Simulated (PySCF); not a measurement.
C$_{4}$H$_{13}$N$_{2}$PSi$_{2}$

```json
{"atom": "C", "x (Å)": "-4.3182", "y (Å)": "0.5627", "z (Å)": "-0.8598"}
{"atom": "C", "x (Å)": "-2.9791", "y (Å)": "0.3777", "z (Å)": "-0.3451"}
{"atom": "C", "x (Å)": "-1.8619", "y (Å)": "0.2054", "z (Å)": "0.0778"}
{"atom": "Si", "x (Å)": "-0.1154", "y (Å)": "0.0264", "z (Å)": "0.7083"}
{"atom": "N", "x (Å)": "-0.0216", "y (Å)": "-0.7459", "z (Å)": "2.2571"}
{"atom": "P", "x (Å)": "0.6359", "y (Å)": "2.1095", "z (Å)": "1.2056"}
{"atom": "Si", "x (Å)": "1.0967", "y (Å)": "-1.2345", "z (Å)": "-0.8081"}
{"atom": "N", "x (Å)": "2.5436", "y (Å)": "-0.3917", "z (Å)": "-1.2006"}
{"atom": "C", "x (Å)": "3.4507", "y (Å)": "0.1554", "z (Å)": "-0.2196"}
{"atom": "H", "x (Å)": "-4.7547", "y (Å)": "1.4745", "z (Å)": "-0.4523"}
{"atom": "H", "x (Å)": "-4.9448", "y (Å)": "-0.2846", "z (Å)": "-0.5819"}
{"atom": "H", "x (Å)": "-4.2889", "y (Å)": "0.6400", "z (Å)": "-1.9466"}
{"atom": "H", "x (Å)": "-0.3008", "y (Å)": "-1.7093", "z (Å)": "2.3421"}
{"atom": "H", "x (Å)": "-0.2879", "y (Å)": "-0.2361", "z (Å)": "3.0849"}
{"atom": "H", "x (Å)": "-0.6106", "y (Å)": "2.7049", "z (Å)": "1.1527"}
{"atom": "H", "x (Å)": "0.9003", "y (Å)": "2.4304", "z (Å)": "-0.1124"}
{"atom": "H", "x (Å)": "0.4632", "y (Å)": "-1.3996", "z (Å)": "-2.1201"}
{"atom": "H", "x (Å)": "1.2938", "y (Å)": "-2.6027", "z (Å)": "-0.2790"}
{"atom": "H", "x (Å)": "3.0343", "y (Å)": "-0.6739", "z (Å)": "-2.0363"}
{"atom": "H", "x (Å)": "4.1590", "y (Å)": "-0.5887", "z (Å)": "0.1624"}
{"atom": "H", "x (Å)": "2.8766", "y (Å)": "0.5413", "z (Å)": "0.6234"}
{"atom": "H", "x (Å)": "4.0195", "y (Å)": "0.9809", "z (Å)": "-0.6534"}
```

Geometry: GFN2-xTB.

Level of theory: PBE0/pcSseg-1, SCF density, gas phase, non-relativistic (PySCF 2.14.0).

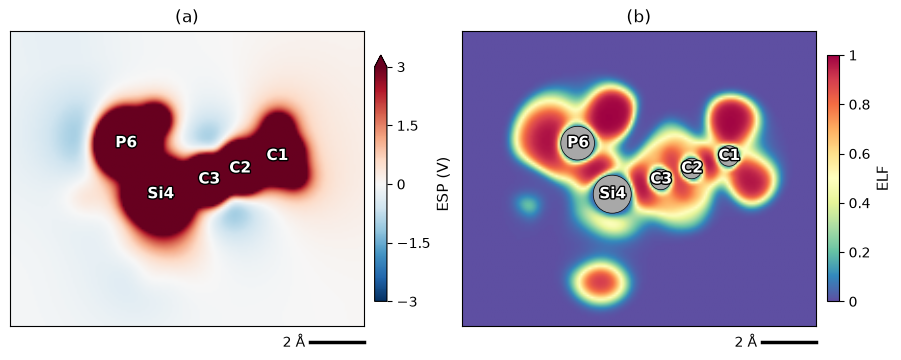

Figure 1. (a) molecular electrostatic potential; (b) electron localisation function on the plane of atoms C3, Si4 and P6. Grey discs cover the atomic cores in the ELF map.

Interpret the plot.

The plane passes through C, Si and P nuclei.
C–C (1.21 Å): the ELF peaks at about 0.85 between the atoms: a multiple bond.
C–Si (1.87 Å): the ELF peaks at about 0.95 between the atoms, as expected for a covalent bond.
Si–P (2.27 Å): the ELF peaks at about 0.95 between the atoms: a covalent bond.
The ELF also peaks beside P6, away from the bonds: lone-pair regions.
In this plane, outside the dense part of the molecule, the potential is most negative (−1.0 V) near C3.

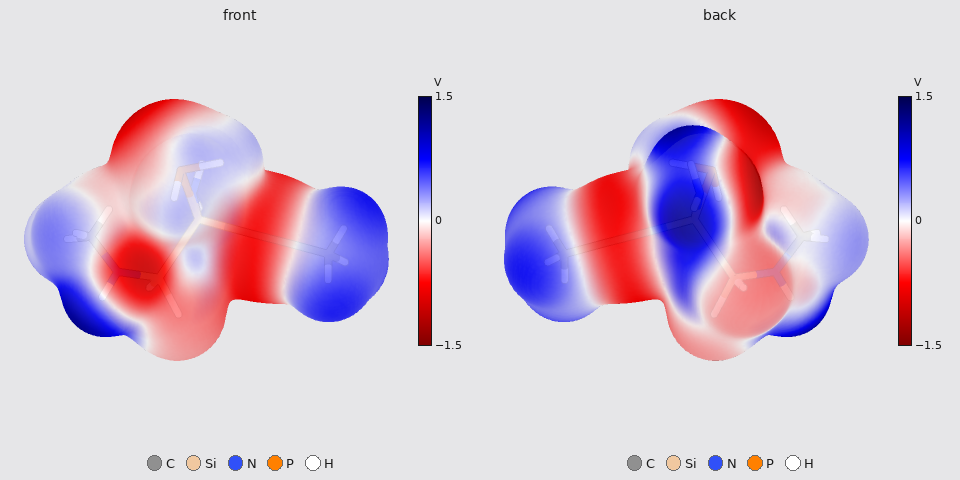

Figure 2. The electrostatic potential painted on the density surface at 0.001 e/bohr³, seen from the front and from behind; the colour scale runs from red (negative) to blue (positive).

Describe the electrostatic potential map.

The most negative region (about −1.2 V, or −28 kcal/mol for a unit charge) lies over N5, the most positive (about +1.2 V, or +28 kcal/mol for a unit charge) over H13, H14 and H19. N5 is a likely acceptor of a hydrogen bond.

How polar is the molecule by this calculation?

Its dipole moment is 1.51 D.

Timing: the PBE0/pcSseg-1 NMR shielding run behind this (22 atoms in its input) took 2.3 min of wall time on one thread of Arm Neoverse N1, with a peak memory of 1.1 GiB. The host was shared with other jobs.
